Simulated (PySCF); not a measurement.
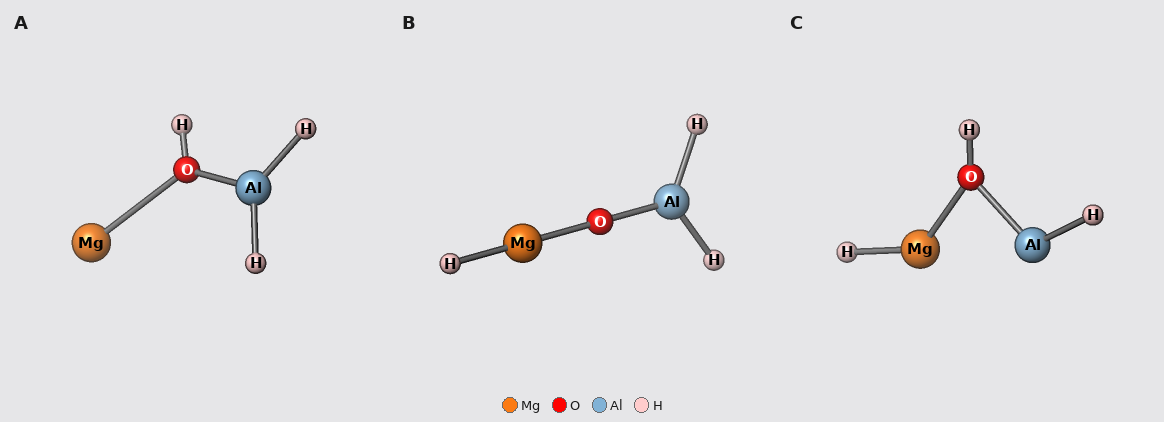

3 stationary structures of one formula. Geometries: PBE0-D4/def2-TZVP. Electronic energies: PBE-D4/def2-TZVPP (PySCF 2.14.0), without zero-point energy. No frequency run is at hand to confirm each as a minimum.

Question: Which structure is the most stable?

Answer: B is lowest; A lies 18.9 kcal/mol above it (Cs), C lies 21.9 kcal/mol above it (Cs).

Cost: 3 timed runs behind this (PBE-D4/def2-TZVPP; inputs of 6 atoms) needed 9.3 to 10 s of wall time each, on 2 threads of Arm Neoverse V1. The hosts were shared with other jobs.
